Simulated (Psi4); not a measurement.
Run report: C₆H₈, energy and gradient calculation (part 2 of 2)

C₆H₈, SMILES CC=C=C=CC; revPBE/6-31G*, RKS (Psi4 1.11). The geometry comes from this level: PBE0-D4/def2-TZVP.

Geometry of the input (Å):
```
C  2.7520  0.6467  0.2989
C  1.9197  -0.5748  0.5092
C  0.6248  -0.6435  0.2994
C  -0.6212  -0.7063  0.0965
C  -1.9162  -0.7681  -0.1153
C  -2.7547  0.3693  -0.5970
H  3.5430  0.4550  -0.4334
H  2.1480  1.4826  -0.0532
H  3.2480  0.9423  1.2292
H  2.4321  -1.4685  0.8622
H  -2.4236  -1.7133  0.0713
H  -3.5454  0.6001  0.1243
H  -3.2513  0.1129  -1.5385
H  -2.1552  1.2657  -0.7536
```

**The program's output, continued**
```
       Center              X                  Y                   Z               Mass
    ------------   -----------------  -----------------  -----------------  -----------------
         C            2.751373420677     0.876903749645     0.231425041474    12.000000000000
         C            1.919123420677    -0.344566250355     0.441715041474    12.000000000000
         C            0.624203420677    -0.413316250355     0.231855041474    12.000000000000
         C           -0.621816579323    -0.476086250355     0.028975041474    12.000000000000
         C           -1.916776579323    -0.537906250355    -0.182814958526    12.000000000000
         C           -2.755316579323     0.599493749645    -0.664504958526    12.000000000000
         H            3.542373420677     0.685143749645    -0.500934958526     1.007825032230
         H            2.147363420677     1.712743749645    -0.120754958526     1.007825032230
         H            3.247373420677     1.172483749645     1.161705041474     1.007825032230
         H            2.431453420677    -1.238276250355     0.794685041474     1.007825032230
         H           -2.424226579323    -1.483126250355     0.003835041474     1.007825032230
         H           -3.546036579323     0.830263749645     0.056825041474     1.007825032230
         H           -3.251906579323     0.343053749645    -1.606014958526     1.007825032230
         H           -2.155806579323     1.495913749645    -0.821074958526     1.007825032230

  Nuclear repulsion =  191.198299632381037

  ==> Basis Set <==

  Basis Set: 6-31G*
    Blend: 6-31G*
    Number of shells: 52
    Number of basis functions: 100
    Number of Cartesian functions: 106
    Spherical Harmonics?: true
    Max angular momentum: 2

  ==> DirectJKGrad: Integral-Direct SCF Gradients <==

    Gradient:                    1
    J tasked:                  Yes
    K tasked:                   No
    wK tasked:                  No
    Integrals threads:           1
    Schwarz Cutoff:          1E-12

  ==> DFT Potential <==

   => LibXC <=

    Version 7.1.2

   => Composite Functional: REVPBE <=

    revPBE GGA Exchange-Correlation Functional

    Deriv               =              1
    GGA                 =           TRUE
    Meta                =          FALSE

    Exchange Hybrid     =          FALSE
    MP2 Hybrid          =          FALSE

   => Exchange Functionals <=

    1.0000   XC_GGA_X_PBE_R

   => Correlation Functionals <=

    1.0000     XC_GGA_C_PBE

   => LibXC Density Thresholds  <==

    XC_GGA_C_PBE:  1.00E-12
    XC_GGA_X_PBE_R:  1.00E-15

   => Molecular Quadrature <=

    Radial Scheme          =       TREUTLER
    Pruning Scheme         =           NONE
    Nuclear Scheme         =       TREUTLER

    Blocking Scheme        =         OCTREE
    BS radius alpha        =              1
    Pruning alpha          =              1
    Radial Points          =             99
    Spherical Points       =            590
    Total Points           =         764214
    Total Blocks           =           5387
    Max Points             =            256
    Max Functions          =             96
    Weights Tolerance      =       1.00E-15

  -Total Gradient:
     Atom            X                  Y                   Z
    ------   -----------------  -----------------  -----------------
       1       -0.002083667578    -0.001649239509     0.000108963835
       2       -0.012834226924     0.001910954383    -0.002839807532
       3        0.000694934882     0.000626526807    -0.000060643732
       4       -0.000691996560     0.000557433315    -0.000285000926
       5        0.012815988692     0.003205436521     0.001339302342
       6        0.002087226532    -0.001438610786     0.000796901462
       7       -0.006290642005     0.000723477910     0.005273012393
       8        0.003843086653    -0.006361285167     0.002545824029
       9       -0.004192168477    -0.002738163556    -0.006542399276
      10       -0.005101436860     0.006178707347    -0.002710795136
      11        0.005068757806     0.006689329387    -0.001065240766
      12        0.006292513984    -0.002211128628    -0.004838382796
      13        0.004197814839     0.001252308166     0.006975046526
      14       -0.003806185299    -0.006745461920     0.001303135740

	total time  =         25 seconds =       0.42 minutes

Properties will be evaluated at   0.000000,   0.000000,   0.000000 [a0]
OEProp: No title given, name of density matrix used for the following properties is 'SCF density'

 Multipole Moments:

 ------------------------------------------------------------------------------------
     Multipole            Electronic (a.u.)      Nuclear  (a.u.)        Total (a.u.)
 ------------------------------------------------------------------------------------

 L = 1.  Multiply by 2.5417464519 to convert [e a0] to [Debye]
 Dipole X            :          0.0084182           -0.0088241           -0.0004058
 Dipole Y            :         -3.1479750            3.2982051            0.1502302
 Dipole Z            :          0.9232181           -0.9672151           -0.0439969
 Magnitude           :                                                    0.1565407

 L = 2.  Multiply by 1.3450342976 to convert [e a0^2] to [Debye ang]
 Quadrupole XX       :       -761.2840728          739.4307394          -21.8533334
 Quadrupole XY       :        -36.1942813           36.5131791            0.3188978
 Quadrupole XZ       :       -117.5411443          118.5869795            1.0458351
 Quadrupole YY       :       -109.2538451           82.7018155          -26.5520296
 Quadrupole YZ       :         14.0623591          -14.5099671           -0.4476079
 Quadrupole ZZ       :        -64.2842516           36.3277911          -27.9564605
 Traceless XX        :       -449.6766830          453.2772907            3.6006077
 Traceless YY        :        202.3535447         -203.4516331           -1.0980884
 Traceless ZZ        :        247.3231383         -249.8256576           -2.5025193

 ------------------------------------------------------------------------------------
  Lowdin Charges: (a.u.)
   Center  Symbol    Alpha    Beta     Spin     Total
       1     C     3.18265  3.18265  0.00000 -0.36530
       2     C     3.07688  3.07688  0.00000 -0.15375
       3     C     3.02340  3.02340  0.00000 -0.04681
       4     C     3.02340  3.02340  0.00000 -0.04681
       5     C     3.07688  3.07688  0.00000 -0.15375
       6     C     3.18265  3.18265  0.00000 -0.36530
       7     H     0.42975  0.42975  0.00000  0.14050
       8     H     0.42950  0.42950  0.00000  0.14099
       9     H     0.42976  0.42976  0.00000  0.14049
      10     H     0.42806  0.42806  0.00000  0.14387
      11     H     0.42806  0.42806  0.00000  0.14387
      12     H     0.42975  0.42975  0.00000  0.14050
      13     H     0.42976  0.42976  0.00000  0.14049
      14     H     0.42950  0.42950  0.00000  0.14099

  Total alpha = 22.00000, Total beta = 22.00000, Total charge = -0.00000

  Mayer Bond Indices:

  Irrep: 1 Size: 14 x 14

                 1                   2                   3                   4                   5

    1     0.00000000000000     0.97255857761041     0.05483581824903     0.01990956669003     0.00332074898064
    2     0.97255857761041     0.00000000000000     1.85026157494362    -0.08471052739900     0.20578200957446
    3     0.05483581824903     1.85026157494362     0.00000000000000     1.44661210703664    -0.08470962972623
    4     0.01990956669003    -0.08471052739900     1.44661210703664     0.00000000000000     1.85026971895475
    5     0.00332074898064     0.20578200957446    -0.08470962972623     1.85026971895475     0.00000000000000
    6     0.00123743786433     0.00332187653214     0.01990601910926     0.05484391234003     0.97254848200128
    7     0.92629958773060    -0.01252074441464     0.01770614892460     0.00256167195625     0.00783319878539
    8     0.94322920338282    -0.00761549679705     0.00245271120645     0.00373528777723     0.00006343765888
    9     0.92630658096374    -0.01251640952068     0.01770168047856     0.00256275316479     0.00783053168337
   10    -0.01348825548262     0.88835861156643     0.01255604630121     0.02747071210124     0.00075764299793
   11     0.00111852796669     0.00075716949438     0.02747227408572     0.01254886498525     0.88836433360388
   12     0.00027423149782     0.00783739630845     0.00255899895314     0.01771275266676    -0.01252497163505
   13     0.00027418191371     0.00782660500484     0.00256443140268     0.01769647334285    -0.01251235653238
   14     0.00004482665986     0.00006350286363     0.00373516331714     0.00245286664022    -0.00761647115024

                 6                   7                   8                   9                  10

    1     0.00123743786433     0.92629958773060     0.94322920338282     0.92630658096374    -0.01348825548262
    2     0.00332187653214    -0.01252074441464    -0.00761549679705    -0.01251640952068     0.88835861156643
    3     0.01990601910926     0.01770614892460     0.00245271120645     0.01770168047856     0.01255604630121
    4     0.05484391234003     0.00256167195625     0.00373528777723     0.00256275316479     0.02747071210124
    5     0.97254848200128     0.00783319878539     0.00006343765888     0.00783053168337     0.00075764299793
    6     0.00000000000000     0.00027428515331     0.00004481591490     0.00027415368770     0.00111846393923
    7     0.00027428515331     0.00000000000000    -0.01004619154790    -0.01197334157379     0.00020345412673
    8     0.00004481591490    -0.01004619154790     0.00000000000000    -0.01004560322216     0.00966573948939
    9     0.00027415368770    -0.01197334157379    -0.01004560322216     0.00000000000000     0.00020348355629
   10     0.00111846393923     0.00020345412673     0.00966573948939     0.00020348355629     0.00000000000000
   11    -0.01348815474839     0.00011208719182     0.00023749481186     0.00011218311386     0.00187297654769
   12     0.92629187747894     0.00046337930886     0.00000305700643     0.00023279118949     0.00011198291738
   13     0.92631373406036     0.00023243813440     0.00000308374718     0.00046280313622     0.00011224223685
   14     0.94322975117273     0.00000304548365     0.00010145371888     0.00000310233286     0.00023755717387

                11                  12                  13                  14

    1     0.00111852796669     0.00027423149782     0.00027418191371     0.00004482665986
    2     0.00075716949438     0.00783739630845     0.00782660500484     0.00006350286363
    3     0.02747227408572     0.00255899895314     0.00256443140268     0.00373516331714
    4     0.01254886498525     0.01771275266676     0.01769647334285     0.00245286664022
    5     0.88836433360388    -0.01252497163505    -0.01251235653238    -0.00761647115024
    6    -0.01348815474839     0.92629187747894     0.92631373406036     0.94322975117273
    7     0.00011208719182     0.00046337930886     0.00023243813440     0.00000304548365
    8     0.00023749481186     0.00000305700643     0.00000308374718     0.00010145371888
    9     0.00011218311386     0.00023279118949     0.00046280313622     0.00000310233286
   10     0.00187297654769     0.00011198291738     0.00011224223685     0.00023755717387
   11     0.00000000000000     0.00020304997108     0.00020389542755     0.00966566320887
   12     0.00020304997108     0.00000000000000    -0.01197308091492    -0.01004637832810
   13     0.00020389542755    -0.01197308091492     0.00000000000000    -0.01004499862236
   14     0.00966566320887    -0.01004637832810    -0.01004499862236     0.00000000000000

  Atomic Valences:

 #  #
 Irrep: 1
      1:    3.835921034027062
      2:    3.819404145766992
      3:    3.373653344281823
      4:    3.373666160257038
      5:    3.819406675196681
      6:    3.835916654505814
      7:    0.921149019259305
      8:    0.931828993146918
      9:    0.921154708990245
     10:    0.929180657471627
     11:    0.929180365660235
     12:    0.921145086420275
     13:    0.921159452336990
     14:    0.931829084471016

  Variable Map:
  ----------------------------------------------------------------------------
  "CURRENT ENERGY"              =>    -233.296121812702
  "CURRENT REFERENCE ENERGY"    =>    -233.296121812702
  "DD SOLVATION ENERGY"         =>       0.000000000000
  "DFT FUNCTIONAL TOTAL ENERGY" =>    -233.296121812702
  "DFT TOTAL ENERGY"            =>    -233.296121812702
  "DFT VV10 ENERGY"             =>       0.000000000000
  "DFT XC ENERGY"               =>     -35.461018557670
  "GRID ELECTRONS ALPHA"        =>      22.000000793664
  "GRID ELECTRONS BETA"         =>      22.000000793664
  "GRID ELECTRONS TOTAL"        =>      44.000001587328
  "NUCLEAR REPULSION ENERGY"    =>     191.198299632381
  "ONE-ELECTRON ENERGY"         =>    -690.819579863226
  "PCM POLARIZATION ENERGY"     =>       0.000000000000
  "PE ENERGY"                   =>       0.000000000000
  "SCF ITERATION ENERGY"        =>    -233.296121812702
  "SCF ITERATIONS"              =>      12.000000000000
  "SCF TOTAL ENERGY"            =>    -233.296121812702
  "TWO-ELECTRON ENERGY"         =>     301.786176975813
  "XC GRID RADIAL POINTS"       =>      99.000000000000
  "XC GRID SPHERICAL POINTS"    =>     590.000000000000
  "XC GRID TOTAL POINTS"        =>  764214.000000000000

  Array Variable Map:
  ----------------------------------------------------------------------------
  "CURRENT DIPOLE"              =>      -0.000405811969 ... -0.043996941680 1 by 3
  "CURRENT GRADIENT"            =>      -0.002083667578 ... 0.001303135740 14 by 3
  "DFT TOTAL GRADIENT"          =>      -0.002083667578 ... 0.001303135740 14 by 3
  "DIPOLE"                      =>      -0.000405811969 ... -0.043996941680 1 by 3
  "QUADRUPOLE"                  =>     -21.853333448655 ... -27.956460497556 1 by 6
  "SCF DIPOLE"                  =>      -0.000405811969 ... -0.043996941680 1 by 3
  "SCF TOTAL ENERGIES"          =>    -232.607209982728 ... -233.296121812702 1 by 13
  "SCF TOTAL GRADIENT"          =>      -0.002083667578 ... 0.001303135740 14 by 3

    Psi4 run time: 0:01:38.77
```

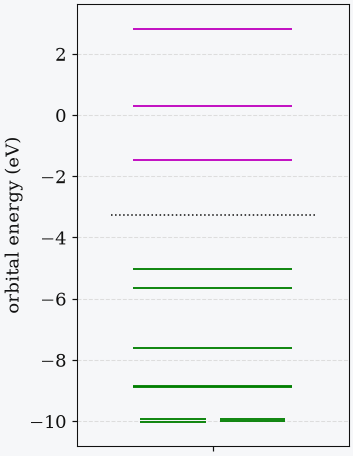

Figure 1. Orbital energies near the frontier; the dotted line parts filled from empty levels, and levels within 0.02 eV of each other stand side by side. Highest filled −5.03 eV, lowest empty −1.47 eV, 3.56 eV apart.

A run of the Psi4 calculation behind this (14 atoms in its input) took 1.7 min on one thread of Intel Xeon Platinum 8259CL (Skylake/Cascade Lake). Launch command: `psi4 -n 1 input.dat output.dat`. The host was shared, so the time is rough.
